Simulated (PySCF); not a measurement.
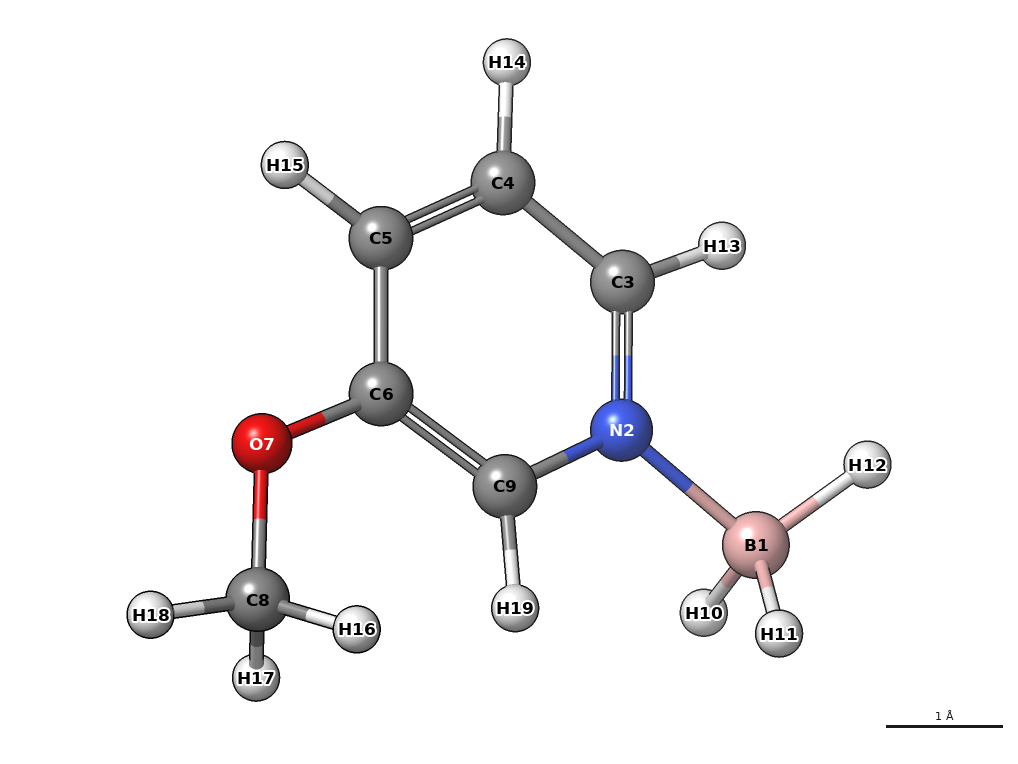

Atoms carry their numbers in the input. The computed structure is the end point of a PBE0-D3(BJ)/def2-SVP optimisation. No frequency run is at hand to confirm it as a minimum.

**Describe the coordination of atom 7.**

O7 has 2 neighbours (C6 at 1.34, C8 at 1.41 Å); the arrangement is bent.

**How are the neighbours of atom 9 arranged?**

C9 has 3 neighbours (N2 at 1.34, C6 at 1.39, H19 at 1.09 Å); the arrangement is trigonal planar.

**Describe the coordination of atom 1.**

B1 has 4 neighbours (N2 at 1.60, H10 at 1.23, H11 at 1.23, H12 at 1.22 Å); the arrangement is tetrahedral.

**What is the geometry at C4?**

C4 has 3 neighbours (C3 at 1.39, C5 at 1.38, H14 at 1.09 Å); the arrangement is trigonal planar.

**What is the dihedral angle C4–C5–C6–C9?**

0° in size, that is syn (eclipsed).

Run time: the PBE0-D3(BJ)/def2-SVP geometry optimisation behind this (19 atoms in its input) needed 78 s of wall time on one thread (processor not recorded).
